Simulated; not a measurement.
## LaI2: single-point calculation

- system: LaI2 (slab, 6 atoms in the cell)
- method: DFT, r2SCAN, plane waves, PAW, no spin polarisation

Figures and captions count atoms from 1; the log counts them from 0 in places.

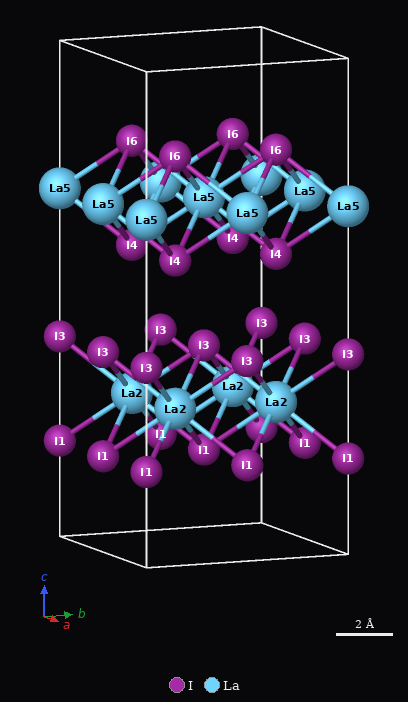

Fig. 1: The structure (ball-and-stick view of the 2 × 2 repeat of the cell, with the vacuum cut short, seen slightly off an axis; atoms are numbered from 1 in the order of the input).

### Results in brief

```json
{"quantity": "outcome", "value": "converged"}
{"quantity": "electrons treated", "value": "90"}
{"quantity": "free energy", "value": "−42651.2003 eV"}
{"quantity": "Fermi energy", "value": "3.442 eV"}
{"quantity": "gap on the k-point mesh", "value": "none (metallic)"}
{"quantity": "largest force (length of the vector)", "value": "0.014 eV/Å"}
{"quantity": "hardware", "value": "2 threads of Arm Neoverse V2, 24 GiB of memory available, shared host"}
{"quantity": "wall time", "value": "42 s (CPU time 84 s)"}
{"quantity": "peak memory", "value": "3.3 GiB"}
```

### Notes

Settings chosen away from the usual ones: basis.ecutrho_ratio set to 9.

### The input
```yaml
crystal:
  lattice:
    - [3.9599002712, 0.0, 0.0]
    - [0.0, 3.9599002712, 0.0]
    - [0.0, 0.0, 26.1170684277]
  atoms:
    - { symbol: I, position: [0.0, 0.0, 0.2871685243] }
    - { symbol: La, position: [0.5, 0.5, 0.3600131379] }
    - { symbol: I, position: [0.0, 0.0, 0.4328577515] }
    - { symbol: I, position: [0.5, 0.5, 0.5671422485] }
    - { symbol: La, position: [0.0, 0.0, 0.6399868621] }
    - { symbol: I, position: [0.5, 0.5, 0.7128314757] }
basis:
  ecutwfc: 500
  ecutrho_ratio: 9
kpoints:
  mp_grid: { grid: [9, 9, 1] }
hamiltonian:
  xc: r2scan
scf:
  occupations: { method: gaussian, width: 0.1 }
output:
  forces: true
  eigenvalues: true
efield:
  axis: 3
  dipole_correction: true
  ramp_width: 0.04
```

Launched with:
```bash
dft run input.yaml --threads 2 --pin off --max-ram 5632MiB --backend cpu --events-out ev --progress --plain --runs-dir out
```

### What the program printed
```
Engine: dft, aarch64-unknown-linux-gnu
Pseudopotentials: kind: paw
Pseudopotential: I, paw, valence charge 17, recommended cutoff 500 eV (meta_gga), I.paw
Pseudopotential: La, paw, valence charge 11, recommended cutoff 500 eV (meta_gga), La.paw
Functional definition: r2SCAN
  parameter k0 = 0.174
  parameter k1 = 0.065
  parameter a1 = 4.9479
  exchange = r2scan_x(k0 = k0, k1 = k1, a1 = a1)
  correlation = r2scan_c
Crystal: 6 atoms, lattice volume = 409.537 Å³
Basis set: ecut = 500 eV, 10359 PW (Γ), exchange–correlation on 180×180×1152 points (64 copies of the dense FFT grid, shifted against one another)
Bands: 54, of which v1, the nominal top of the filled ones, is band 45 counted from 1 (44 counted from 0)
Symmetry: 8 space group operations
k-points: 15 of 81
Non-local potential: I, projectors of the file, l = 0: 2, l = 1: 2, l = 2: 2, l = 3: 2
Non-local potential: La, projectors of the file, l = 0: 3, l = 1: 2, l = 2: 2, l = 3: 3
PAW form: soft (Blöchl's): semilocal exchange-correlation on the pseudo side does not see the compensation charge
PAW frozen core: I, regenerated for the run's functional (the file was generated under x = pbe(κ = 0.804, μ = 0.2195149727645171), c = pbe(β = 0.06672455060314922))
PAW frozen core: La, regenerated for the run's functional (the file was generated under x = pbe(κ = 0.804, μ = 0.2195149727645171), c = pbe(β = 0.06672455060314922))
PAW one-centre angular grid: I, 590 points (default); XC on 160 Gauss nodes
PAW one-centre angular grid: La, 974 points (default); XC on 160 Gauss nodes
Initial density: superposition of atomic densities (neutral atoms: chi_scale 0, normalization atom), corrected by the library's trained network
Initial wavefunctions: pseudopotential atomic-orbital guess
Functional: x = r2scan, c = r2scan; τ floored in thin density (d = 2e-4 eV/Å³)
SCF iter   1: F=—  HF=-42651.152603 eV  |F-HF|=—  |Δ(HF+E_count)|=         —  Δρ=5.52e-3  dr2=4.98e-1  dr2_τ=9.41e-3  ethr=1.77e-3  p=-0.000 e·Å  D=-1.39e-14 V/Å  ΔV_dip=0.00 eV  dr2_dipole=3.11e-7  V_vac-E_F(+/−)=3.53/3.53 eV  ⟨swp⟩=7.7  Hψ=3417  notcnv=0
efield: sawtooth ramp at fractional position 0.9800 (placed from the atoms, in the widest stretch of the axis that holds none; the zero of the levels goes with the place), width 0.0400; the density the first Hamiltonian is built on has a dipole p = -0.000 e·Å; the dipole correction subtracts the counter field D = -1.39e-14 V/Å, which shifts the + side's vacuum level by +0.00 eV against the − side's; the planar-averaged density in the ramp window peaks in size at 3.8e-5 e/Å³
preconditioner: auto → LDOS  [insulator: Δε(μ)=0.110 eV  Ē_g=5.675 eV  σ=0.100 eV  W_gap=0.56  n_scr=60 (ndim 8)  ℏωp=9.4 eV  f_vac=0.457  D(μ)=2.81/eV (n_scr^D=8)  ε∞_Penn≈3.7  β→1.0]
SCF iter   2: F=—  HF=-42651.221868 eV  |F-HF|=—  |Δ(HF+E_count)|=   6.93e-2  Δρ=4.59e-3  dr2=1.61e-1  dr2_τ=5.09e-3  ethr=5.53e-4  p=0.000 e·Å  D=5.41e-5 V/Å  ΔV_dip=-0.00 eV  dr2_dipole=4.47e-5  V_vac-E_F(+/−)=4.12/4.12 eV  ⟨swp⟩=5.8  Hψ=1822  notcnv=0  defer=25
SCF iter   3: F=—  HF=-42651.200513 eV  |F-HF|=—  |Δ(HF+E_count)|=   2.14e-2  Δρ=1.28e-3  dr2=1.60e-2  dr2_τ=1.56e-4  ethr=1.79e-4  p=-0.000 e·Å  D=-4.03e-5 V/Å  ΔV_dip=0.00 eV  dr2_dipole=1.17e-5  V_vac-E_F(+/−)=3.83/3.83 eV  ⟨swp⟩=5.1  Hψ=2039  notcnv=0  defer=25
SCF iter   4: F=—  HF=-42651.200002 eV  |F-HF|=—  |Δ(HF+E_count)|=   5.11e-4  Δρ=6.32e-4  dr2=1.74e-3  dr2_τ=4.53e-5  ethr=1.77e-5  p=-0.000 e·Å  D=-9.54e-6 V/Å  ΔV_dip=0.00 eV  dr2_dipole=9.67e-7  V_vac-E_F(+/−)=3.88/3.88 eV  ⟨swp⟩=2.0  Hψ=1483  notcnv=0  defer=26
SCF iter   5: F=—  HF=-42651.200069 eV  |F-HF|=—  |Δ(HF+E_count)|=   6.74e-5  Δρ=1.74e-4  dr2=1.24e-4  dr2_τ=3.55e-6  ethr=1.94e-6  p=0.000 e·Å  D=1.89e-6 V/Å  ΔV_dip=-0.00 eV  dr2_dipole=1.80e-8  V_vac-E_F(+/−)=3.88/3.88 eV  ⟨swp⟩=2.3  Hψ=1456  notcnv=0  defer=26
SCF iter   6: F=—  HF=-42651.200203 eV  |F-HF|=—  |Δ(HF+E_count)|=   1.34e-4  Δρ=4.97e-5  dr2=1.12e-5  dr2_τ=3.70e-7  ethr=1.38e-7  p=0.000 e·Å  D=1.19e-5 V/Å  ΔV_dip=-0.00 eV  dr2_dipole=2.05e-8  V_vac-E_F(+/−)=3.88/3.88 eV  ⟨swp⟩=2.4  Hψ=1154  notcnv=0  defer=26
SCF iter   7: F=—  HF=-42651.200264 eV  |F-HF|=—  |Δ(HF+E_count)|=   6.05e-5  Δρ=1.54e-5  dr2=1.32e-6  dr2_τ=1.86e-8  ethr=1.25e-8  p=0.000 e·Å  D=9.68e-6 V/Å  ΔV_dip=-0.00 eV  dr2_dipole=1.93e-7  V_vac-E_F(+/−)=3.88/3.88 eV  ⟨swp⟩=3.4  Hψ=1790  notcnv=0  defer=26
SCF iter   8: F=—  HF=-42651.200266 eV  |F-HF|=—  |Δ(HF+E_count)|=   1.61e-6  Δρ=4.75e-6  dr2=2.41e-7  dr2_τ=2.25e-9  ethr=1.47e-9  p=0.000 e·Å  D=5.52e-6 V/Å  ΔV_dip=-0.00 eV  dr2_dipole=6.35e-8  V_vac-E_F(+/−)=3.88/3.88 eV  ⟨swp⟩=2.3  Hψ=1146  notcnv=0  defer=26
SCF iter   9: F=-42651.200266 eV  HF=-42651.200266 eV  |F-HF|=8.06e-8  |Δ(HF+E_count)|=   8.29e-8  Δρ=2.09e-6  dr2=7.77e-8  dr2_τ=5.17e-10  ethr=1.11e-10  p=0.000 e·Å  D=2.51e-6 V/Å  ΔV_dip=-0.00 eV  dr2_dipole=2.27e-8  V_vac-E_F(+/−)=3.88/3.88 eV  ⟨swp⟩=14.5  Hψ=4260  notcnv=0
SCF 1 converged in 9 iterations: F = -42651.200266 eV  dr2 = 7.77e-8
  greatest PAW one-centre occupation: 0.999 electrons in one spin orbital (limit 2), on the I atom at site 3 (counted from 0), in its partial waves of l = 2
SCF converged after 9 iterations
Free energy (F): -42651.200266 eV
Harris-Foulkes:  -42651.200266 eV  (|F-HF|=8.06e-8)
Internal energy: -42651.185849 eV  (E = F + TS)
E sigma→0 (E₀):  -42651.193058 eV
Entropy (-TS):   -0.014416 eV (-2.403 meV/atom)
Fermi energy:    3.441894 eV
Dipole field:    D = -0.000139 V/Å  (p = -0.000315 e·Å, saw-weighted, corrected)
Work function:   Φ+ = 3.8783 eV   Φ− = 3.8747 eV
Levels:          The Fermi level and band energies are counted from a zero that moves with the ramp; work functions are not
--- Per-component energies (eV) ---
  E_band       = -2153.917718
  E_kinetic    = 1139.133221
  E_local      = -52557.681032  (includes V_loc(G=0)·N_el)
  E_nonlocal   = -173.979490
  E_hartree    = 26053.936662
  E_xc         = -748.798607
  E_vxc        = -879.813171  (∫ρ·V_xc dr)
  E_paw        = -30231.322916  (= ΣΔE_a)
  E_vpaw       = -1838.110244  (= ΣTr[D̂ρ^β])
  E_aug_tail   = 0.000004  (compensation charges beyond the density's cutoff)
  E_vtau       = 48.641590  (kinetic-family band-sum trace: ∫τ·v_τ [+ j·A + Jᵃ·Aᵃ] dr)
  E_efield     = 0.000000  (sawtooth field / dipole correction)
  E_vefield    = 0.000000  (∫n·V_field dr)
  E_ewald      = 13867.097071
  E_core_change = 0.429237  (= ΣΔE_core)
  E_smearing   = -0.014416  (= −TS)
  E_closure    = 0.000000  (closes the sum)
  Σ components = -42651.200266   (vs F -42651.200266, Δ=0.00e0)
--- Forces (eV/Å), atoms counted from 1 ---
  atom   1  I     -0.00000000     0.00000000    -0.00684706
  atom   2  La    -0.00000000     0.00000000     0.01436699
  atom   3  I     -0.00000000     0.00000000    -0.00596305
  atom   4  I      0.00000000     0.00000000     0.00601364
  atom   5  La     0.00000000     0.00000000    -0.01437263
  atom   6  I      0.00000000     0.00000000     0.00681535
  max |Σ_I F_I| component: 1.33e-5 eV/Å
--- Band table (eV; the first three rows and the last of 15) ---
  k-point 0: bands = ["-43.7877", "-43.7876", "-43.7833", "-43.7832", "-43.7805", "-43.7804", "-43.7760", "-43.7760", "-43.7757", "-43.7757", "-43.7755", "-43.7755", "-43.7713", "-43.7712", "-43.7672", "-43.7672", "-43.7671", "-43.7671", "-43.7622", "-43.7621", "-31.4795", "-31.4795", "-15.0521", "-15.0494", "-14.4866", "-14.4866", "-14.4865", "-14.4865", "-11.4321", "-11.3539", "-10.8235", "-10.7346", "-2.3233", "-1.9335", "-0.3588", "0.0508", "0.0508", "0.1399", "0.1399", "0.2629", "0.3478", "0.3478", "0.4402", "0.4402", "2.2332", "2.2380", "4.2743", "4.3745", "4.4164", "4.4224", "4.7067", "4.7067", "4.7094", "4.7094"]
  k-point 1: bands = ["-43.7877", "-43.7877", "-43.7831", "-43.7830", "-43.7805", "-43.7805", "-43.7759", "-43.7758", "-43.7757", "-43.7757", "-43.7756", "-43.7755", "-43.7712", "-43.7712", "-43.7672", "-43.7672", "-43.7671", "-43.7671", "-43.7621", "-43.7620", "-31.4749", "-31.4748", "-15.0295", "-15.0270", "-14.5783", "-14.5780", "-14.4797", "-14.4796", "-11.3420", "-11.2665", "-10.8242", "-10.7406", "-2.2125", "-1.8435", "-0.4802", "-0.2222", "-0.1615", "-0.1046", "0.0771", "0.1089", "0.1957", "0.2980", "0.3172", "0.4008", "2.5243", "2.5357", "4.3046", "4.3811", "4.4877", "4.4927", "4.6869", "4.6879", "4.7094", "4.7125"]
  k-point 2: bands = ["-43.7879", "-43.7878", "-43.7827", "-43.7826", "-43.7806", "-43.7806", "-43.7758", "-43.7757", "-43.7756", "-43.7755", "-43.7754", "-43.7754", "-43.7711", "-43.7710", "-43.7673", "-43.7673", "-43.7671", "-43.7671", "-43.7619", "-43.7619", "-31.4631", "-31.4630", "-14.9710", "-14.9692", "-14.7934", "-14.7929", "-14.4621", "-14.4620", "-11.1219", "-11.0552", "-10.8264", "-10.7584", "-1.9212", "-1.6773", "-1.0509", "-1.0007", "-0.8452", "-0.7394", "-0.0395", "0.2010", "0.2252", "0.2728", "0.3018", "0.3691", "3.0124", "3.0580", "4.2985", "4.3637", "4.5804", "4.5901", "4.6427", "4.6513", "4.7223", "4.7259"]
  k-point 14: bands = ["-43.7885", "-43.7885", "-43.7813", "-43.7813", "-43.7804", "-43.7804", "-43.7761", "-43.7761", "-43.7759", "-43.7759", "-43.7732", "-43.7731", "-43.7703", "-43.7702", "-43.7675", "-43.7675", "-43.7675", "-43.7675", "-43.7612", "-43.7611", "-31.4047", "-31.4047", "-14.9294", "-14.9293", "-14.9175", "-14.9173", "-14.7745", "-14.7744", "-10.7762", "-10.7733", "-10.4636", "-10.4603", "-2.0618", "-2.0116", "-1.9394", "-1.8945", "-1.7007", "-1.5864", "-1.4111", "-1.2907", "-1.2612", "-1.2592", "0.4233", "0.4618", "4.4075", "4.4223", "4.5726", "4.5743", "4.5771", "4.5785", "4.7589", "4.7610", "4.8751", "4.8763"]
```

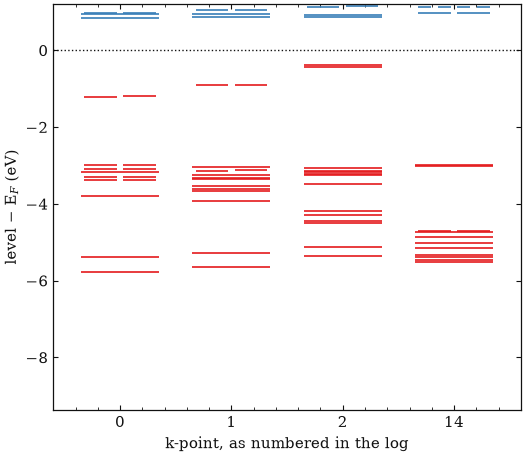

Fig. 2: Kohn–Sham levels near the Fermi level (dotted) at the few k-points that the log prints; levels within 0.02 eV of each other stand side by side. The system is metallic on the full mesh.
